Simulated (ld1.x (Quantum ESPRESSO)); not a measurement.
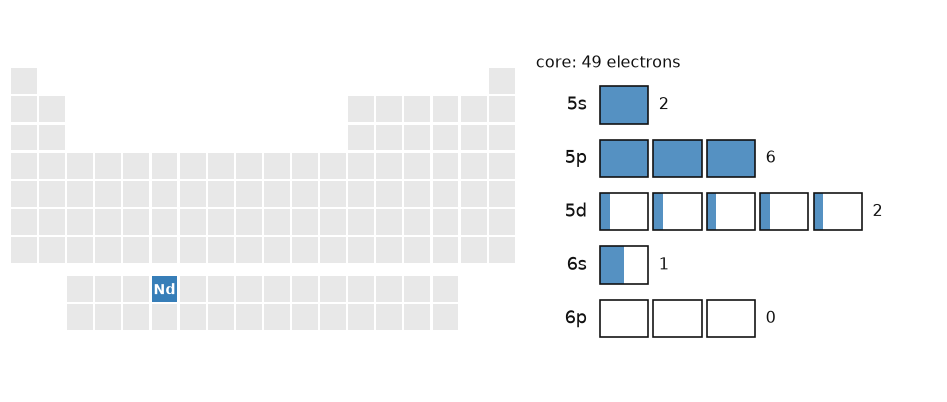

Figure 1. Left, the place of neodymium in the periodic table; right, the valence shells of the reference configuration: a box for each of the 2l + 1 orbitals, shaded by the share of the shell that is filled, with the electron count at the right.

Run report: Nd, pseudopotential generation

System: neodymium (Nd, Z = 60), core [Kr] 4d10 4f3, reference valence 5s2 5p6 5d2 6s1 6p0, valence charge 11.
Method: TM potential, PBE, scalar-relativistic, made with ld1.x (Quantum ESPRESSO) 7.5.

## Input
```
 &input
   title='Nd', zed=60., rel=1, dft='PBE', iswitch=3,
   config='[Xe] 4f3 5d2 6s1 6p0',
   nld=3, rlderiv=3.55, eminld=-5.0, emaxld=5.0, deld=0.02
 /
 &inputp
   pseudotype=2, tm=.true., lloc=0,
   nlcc=.true., rcore=1.55,
   file_pseudopw='Nd.UPF', file_wfcaegen='ae.wfc', file_wfcncgen='nc.wfc', file_beta='beta', file_chi='chi'
 /
3
5P  2  1   6.00   0.00  2.05  2.05  0.0
5D  3  2   2.00   0.00  3.25  3.25  0.0
5S  1  0   2.00   0.00  2.60  2.60  0.0
 &test
   configts(1)='5s2 5p6 5d2 6s1 6p0'
 /
```

Launched with:
```bash
ld1.x < Nd.in > Nd.out
```

## Log
```
     Program LD1 v.7.5
     --------------------------- All-electron run ----------------------------

     Nd
     scalar relativistic calculation

     atomic number is 60.00
     dft =PBE   lsd =0 sic =0 latt =0  beta=0.20 tr2=1.0E-14
     Exchange-correlation= PBE
                           (   1   4   3   4   0   0   0)
     mesh =1257 r(mesh) = 100.04854 a.u. xmin = -7.00 dx = 0.01250
     1 Ry =  13.60569312 eV, c = 137.03599908

     n l     nl                  e(Ry)          e(Ha)          e(eV)
     1 0     1S 1( 2.00)     -3190.4465     -1595.2232    -43408.2356
     2 0     2S 1( 2.00)      -516.3404      -258.1702     -7025.1687
     2 1     2P 1( 6.00)      -461.5855      -230.7927     -6280.1906
     3 0     3S 1( 2.00)      -112.3740       -56.1870     -1528.9259
     3 1     3P 1( 6.00)       -95.1091       -47.5545     -1294.0248
     4 0     4S 1( 2.00)       -22.6563       -11.3282      -308.2549
     4 1     4P 1( 6.00)       -16.9906        -8.4953      -231.1684
     3 2     3D 1(10.00)       -71.1634       -35.5817      -968.2270
     5 0     5S 1( 2.00)        -3.0962        -1.5481       -42.1262
     5 1     5P 1( 6.00)        -1.7062        -0.8531       -23.2137
     4 2     4D 1(10.00)        -8.9340        -4.4670      -121.5526
     4 3     4F 1( 3.00)        -0.3926        -0.1963        -5.3412
     5 2     5D 1( 2.00)        -0.1472        -0.0736        -2.0030
     6 0     6S 1( 1.00)        -0.2454        -0.1227        -3.3390
     6 1     6P 1( 0.00)        -0.0787        -0.0393        -1.0706

     final scf error:  7.3E-15 reached in  31 iterations

     Etot =  -19247.756549 Ry,   -9623.878274 Ha, -261879.068907 eV

     Ekin =   20487.058624 Ry,   10243.529312 Ha,  278740.632632 eV
     Encl =  -46729.930899 Ry,  -23364.965449 Ha, -635793.099469 eV
     Eh   =    7438.861095 Ry,    3719.430548 Ha,  101210.861245 eV
     Exc  =    -443.745369 Ry,    -221.872684 Ha,   -6037.463315 eV

     normalization and overlap integrals

     s(1S/1S) =  1.000000  <r> =   0.0236  <r2> =    0.0008  r(max) =   0.0151
     s(2S/2S) =  1.000000  <r> =   0.1010  <r2> =    0.0120  r(max) =   0.0857
     s(2P/2P) =  1.000000  <r> =   0.0888  <r2> =    0.0096  r(max) =   0.0693
     s(3S/3S) =  1.000000  <r> =   0.2663  <r2> =    0.0810  r(max) =   0.2449
     s(3P/3P) =  1.000000  <r> =   0.2645  <r2> =    0.0811  r(max) =   0.2389
     s(4S/4S) =  1.000000  <r> =   0.6063  <r2> =    0.4146  r(max) =   0.5659
     s(4P/4P) =  1.000000  <r> =   0.6415  <r2> =    0.4678  r(max) =   0.5875
     s(3D/3D) =  1.000000  <r> =   0.2418  <r2> =    0.0688  r(max) =   0.1956
     s(5S/5S) =  1.000000  <r> =   1.4520  <r2> =    2.3708  r(max) =   1.3076
     s(5P/5P) =  1.000000  <r> =   1.6946  <r2> =    3.2625  r(max) =   1.4816
     s(4D/4D) =  1.000000  <r> =   0.7030  <r2> =    0.5730  r(max) =   0.6176
     s(4F/4F) =  1.000000  <r> =   1.0081  <r2> =    1.3555  r(max) =   0.6493
     s(5D/5D) =  1.000000  <r> =   3.1255  <r2> =   12.2052  r(max) =   2.1290
     s(6S/6S) =  1.000000  <r> =   4.3970  <r2> =   22.0410  r(max) =   3.6901
     s(6P/6P) =  1.000000  <r> =   6.3033  <r2> =   45.9903  r(max) =   5.1072

     ------------------------ End of All-electron run ------------------------

     --------------------- Generating NC pseudopotential ---------------------

      Generating local pot.: lloc=0, matching radius rcloc =   2.6000

      Computing core charge for nlcc:

       r > 1.56 : true rho core
       r < 1.56 : rho core = a sin(br)/r    a=   1.93  b=   1.74

      Integrated core pseudo-charge :   3.30

      Wfc   5P  rcut= 2.025  Using Troullier-Martins method

      Wfc   5D  rcut= 3.257  Using Troullier-Martins method

     ------------------- End of pseudopotential generation -------------------

     --------------------------- All-electron run ----------------------------

     Nd
     scalar relativistic calculation

     atomic number is 60.00
     dft =PBE   lsd =0 sic =0 latt =0  beta=0.20 tr2=1.0E-14
     Exchange-correlation= PBE
                           (   1   4   3   4   0   0   0)
     mesh =1257 r(mesh) = 100.04854 a.u. xmin = -7.00 dx = 0.01250
     1 Ry =  13.60569312 eV, c = 137.03599908

     n l     nl                  e(Ry)          e(Ha)          e(eV)
     1 0     1S 1( 2.00)     -3190.4465     -1595.2232    -43408.2356
     2 0     2S 1( 2.00)      -516.3404      -258.1702     -7025.1687
     2 1     2P 1( 6.00)      -461.5855      -230.7927     -6280.1906
     3 0     3S 1( 2.00)      -112.3740       -56.1870     -1528.9259
     3 1     3P 1( 6.00)       -95.1091       -47.5545     -1294.0248
     4 0     4S 1( 2.00)       -22.6563       -11.3282      -308.2549
     4 1     4P 1( 6.00)       -16.9906        -8.4953      -231.1684
     3 2     3D 1(10.00)       -71.1634       -35.5817      -968.2270
     5 0     5S 1( 2.00)        -3.0962        -1.5481       -42.1262
     5 1     5P 1( 6.00)        -1.7062        -0.8531       -23.2137
     4 2     4D 1(10.00)        -8.9340        -4.4670      -121.5526
     4 3     4F 1( 3.00)        -0.3926        -0.1963        -5.3412
     5 2     5D 1( 2.00)        -0.1472        -0.0736        -2.0030
     6 0     6S 1( 1.00)        -0.2454        -0.1227        -3.3390
     6 1     6P 1( 0.00)        -0.0787        -0.0393        -1.0706

     final scf error:  7.3E-15 reached in  31 iterations

     Etot =  -19247.756549 Ry,   -9623.878274 Ha, -261879.068907 eV

     Ekin =   20487.058624 Ry,   10243.529312 Ha,  278740.632632 eV
     Encl =  -46729.930899 Ry,  -23364.965449 Ha, -635793.099469 eV
     Eh   =    7438.861095 Ry,    3719.430548 Ha,  101210.861245 eV
     Exc  =    -443.745369 Ry,    -221.872684 Ha,   -6037.463315 eV

     normalization and overlap integrals

     s(1S/1S) =  1.000000  <r> =   0.0236  <r2> =    0.0008  r(max) =   0.0151
     s(2S/2S) =  1.000000  <r> =   0.1010  <r2> =    0.0120  r(max) =   0.0857
     s(2P/2P) =  1.000000  <r> =   0.0888  <r2> =    0.0096  r(max) =   0.0693
     s(3S/3S) =  1.000000  <r> =   0.2663  <r2> =    0.0810  r(max) =   0.2449
     s(3P/3P) =  1.000000  <r> =   0.2645  <r2> =    0.0811  r(max) =   0.2389
     s(4S/4S) =  1.000000  <r> =   0.6063  <r2> =    0.4146  r(max) =   0.5659
     s(4P/4P) =  1.000000  <r> =   0.6415  <r2> =    0.4678  r(max) =   0.5875
     s(3D/3D) =  1.000000  <r> =   0.2418  <r2> =    0.0688  r(max) =   0.1956
     s(5S/5S) =  1.000000  <r> =   1.4520  <r2> =    2.3708  r(max) =   1.3076
     s(5P/5P) =  1.000000  <r> =   1.6946  <r2> =    3.2625  r(max) =   1.4816
     s(4D/4D) =  1.000000  <r> =   0.7030  <r2> =    0.5730  r(max) =   0.6176
     s(4F/4F) =  1.000000  <r> =   1.0081  <r2> =    1.3555  r(max) =   0.6493
     s(5D/5D) =  1.000000  <r> =   3.1255  <r2> =   12.2052  r(max) =   2.1290
     s(6S/6S) =  1.000000  <r> =   4.3970  <r2> =   22.0410  r(max) =   3.6901
     s(6P/6P) =  1.000000  <r> =   6.3033  <r2> =   45.9903  r(max) =   5.1072

     ------------------------ End of All-electron run ------------------------

     Computing logarithmic derivative in   3.53221

       Warning: n=2, l=1 expected 0 nodes, found 1
       Setting wfc to zero for this iteration
       (This warning will only be printed once per wavefunction)

       Warning: n=2, l=0 expected 1 nodes, found 0
       Setting wfc to zero for this iteration
       (This warning will only be printed once per wavefunction)

       Warning: n=1, l=0 expected 0 nodes, found 1
       Setting wfc to zero for this iteration
       (This warning will only be printed once per wavefunction)

       Warning: n=3, l=2 expected 0 nodes, found 1
       Setting wfc to zero for this iteration
       (This warning will only be printed once per wavefunction)

     Message from routine run_pseudo:
     Warning: convergence not achieved

       Warning: n=3, l=1 expected 1 nodes, found 2
       Setting wfc to zero for this iteration
       (This warning will only be printed once per wavefunction)

     Computing logarithmic derivative in   3.53221
     Computing the partial wave expansion
       no projector for channel:   0
     R is outside the sphere for l=    1 j= 0.00
     R is outside the sphere for l=    2 j= 0.00

     ---------------------- Testing the pseudopotential ----------------------

     Nd
     scalar relativistic calculation

     atomic number is 60.00   valence charge is 11.00
     dft =PBE   lsd =0 sic =0 latt =0  beta=0.20 tr2=1.0E-14
     mesh =1257 r(mesh) = 100.04854 xmin = -7.00 dx = 0.01250

     n l     nl             e AE (Ry)        e PS (Ry)    De AE-PS (Ry)
     1 0     5S   1( 2.00)       -3.09622       -0.00000       -3.09622  !
     2 1     5P   1( 6.00)       -1.70617       -0.00046       -1.70571  !
     3 2     5D   1( 2.00)       -0.14721       -0.00000       -0.14721  !
     2 0     6S   1( 1.00)       -0.24541       -0.00008       -0.24533  !
     3 1     6P   1( 0.00)       -0.07869       -0.07869        0.00000

     eps = 2.1E-01  iter =201

     Etot =  -19247.756549 Ry,   -9623.878274 Ha, -261879.068907 eV
     Etotps =    -6.417727 Ry,      -3.208864 Ha,     -87.317630 eV

     Ekin =      25.904598 Ry,      12.952299 Ha,     352.450012 eV
     Encl =     -31.654474 Ry,     -15.827237 Ha,    -430.681059 eV
     Ehrt =       4.937904 Ry,       2.468952 Ha,      67.183605 eV
     Ecxc =      -5.605755 Ry,      -2.802878 Ha,     -76.270188 eV
     (Ecc =      -2.069301 Ry,      -1.034651 Ha,     -28.154281 eV)

     ---------------------- End of pseudopotential test ----------------------
```

## Outcome

| quantity | value |
| --- | --- |
| outcome | not converged |
| hardware | 1 CPU thread, shared host |
| wall time | 2 s |

## Diagnosis

The pseudo-atom did not reach self-consistency. The open f shell is frozen into the core, so the potential fits one valence alone and carries no f magnetism.
